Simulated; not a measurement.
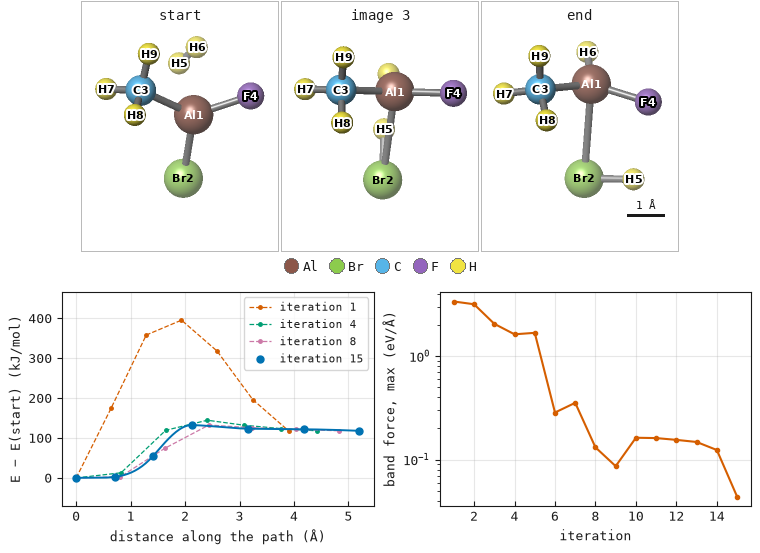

A search for the minimum-energy path of CH₅AlBrF, made up at the start of CH3AlBrF and H$_{2}$ by the nudged elastic band. Images are numbered from 0 (start) to 6 (end). The plot follows the band through its iterations. A ball-and-stick model, seen from a free direction.

Method: RKS PBE0-D4/def2-SVP.

The input:
```yaml
crystal:
  periodic: [false, false, false]
  atoms:
    - {symbol: Al, position_ang: [-0.560890, 0.616084, 0.142135]}
    - {symbol: Br, position_ang: [0.175036, 2.745501, 0.021110]}
    - {symbol: C, position_ang: [0.500860, -0.787998, 0.930253]}
    - {symbol: F, position_ang: [-2.142620, 0.370190, -0.255069]}
    - {symbol: H, position_ang: [0.231500, 0.366905, -2.054739]}
    - {symbol: H, position_ang: [-0.354704, -0.106335, -2.083698]}
    - {symbol: H, position_ang: [1.549262, -0.703744, 0.633774]}
    - {symbol: H, position_ang: [0.467783, -0.724231, 2.021961]}
    - {symbol: H, position_ang: [0.133873, -1.776471, 0.644171]}
basis:
  gaussian: {orbitals: def2-SVP}
hamiltonian: {xc: pbe0, dispersion: d4}
neb:
  images: 5
  climbing: true
  max_iterations: 40
  initial_path: idpp
  final_atoms:
    - {symbol: Al, position_ang: [-0.471575, -0.304789, -0.619839]}
    - {symbol: Br, position_ang: [0.837707, 2.181051, -0.986407]}
    - {symbol: C, position_ang: [0.427913, -0.946258, 0.978653]}
    - {symbol: F, position_ang: [-1.847485, 0.629123, -0.420280]}
    - {symbol: H, position_ang: [-0.512374, 2.604046, -0.793961]}
    - {symbol: H, position_ang: [-0.264164, -0.895662, -2.072780]}
    - {symbol: H, position_ang: [1.492060, -1.123856, 0.795702]}
    - {symbol: H, position_ang: [0.339174, -0.244505, 1.811948]}
    - {symbol: H, position_ang: [-0.001158, -1.899248, 1.306862]}
```

Run as
```bash
dft run in.yaml --threads 4 --pin off --events-out ev --progress --plain --max-ram 9574MiB
```

### Did the band converge, and can the barrier be trusted?

The run is converged, with reservations. The band converged in 15 iterations. The largest component of the band force went from 3.4 to 0.044 eV/Å. The climbing image converged on the top of the path. The largest force component is 0.55 eV/Å at the start and 0.39 eV/Å at the end; unless such forces sit on atoms held in place, that end is no minimum, and the barrier measured from it can be far off. The first iteration put the highest image at 395.5 kJ/mol. The highest point, image 3, lies 132.4 kJ/mol above the start and 14.4 kJ/mol above the end; the end is at +118.1 kJ/mol relative to the start.

Limits of the set-up: the start holds two separate molecules, 2.3 Å apart at their closest, whose relative position is a soft coordinate.

Cost: 2.9 min on 4 threads of Arm Neoverse V1, on a shared host.
